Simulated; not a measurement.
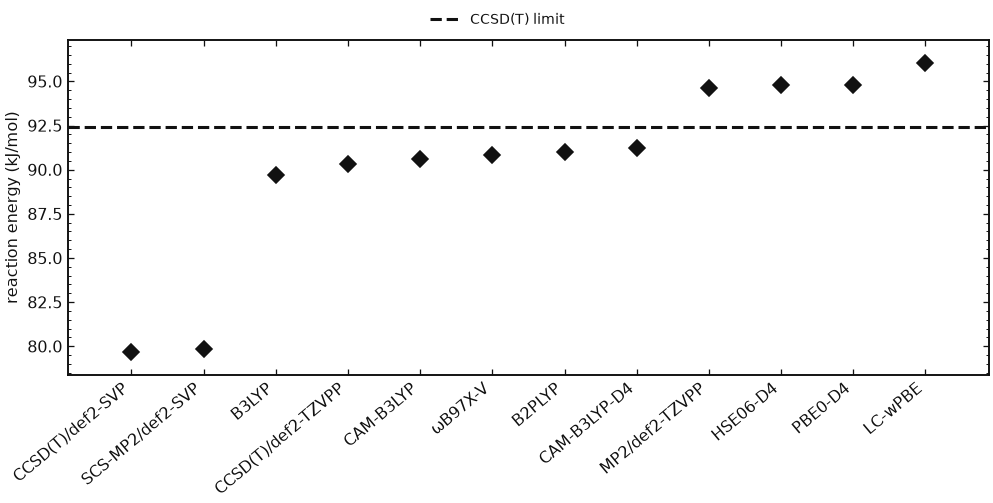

Electronic reaction energy of C₂H₇BSi (CB1C[SiH2]1) + AlNH₂F₂ ([NH2][Al]([F])[F]) → CH₄AlF₂N (C[NH][Al]([F])[F]) + CH₅BSi (B1C[SiH2]1) (SMILES in brackets) at several levels (functionals in def2-TZVPP unless a basis is named), isolated molecules at PBE0-D4 triple-zeta geometries, minima by their frequencies, no zero-point or thermal terms. The line is frozen-core CCSD(T) at the basis limit (MP2 extrapolated from triple and quadruple zeta, plus CCSD(T) less MP2 in a smaller set). B2PLYP holds a correlation term that converges slowly with the basis, so part of the distance to the limit is basis error. No dispersion term is added to B3LYP, CAM-B3LYP, B2PLYP and LC-wPBE. The distance of CCSD(T)/def2-SVP, SCS-MP2/def2-SVP, CCSD(T)/def2-TZVPP and MP2/def2-TZVPP to the limit includes basis error.

Which level comes closest to the line (CCSD(T) limit), and which misses most?

Answer. Closest CAM-B3LYP-D4 (91.2 kJ/mol), against 92.4 kJ/mol; farthest CCSD(T)/def2-SVP (79.7 kJ/mol).

What do zero-point energy and temperature add?

Answer. Zero-point change 2.4 kJ/mol; at 298.15 K and 1 bar the CCSD(T) limit plus thermal terms gives an enthalpy of reaction of 93.6 and a free energy of 95.4 kJ/mol (harmonic PBE0-D4 modes, ideal gas).

Known limits of this run: one conformer of each flexible molecule.
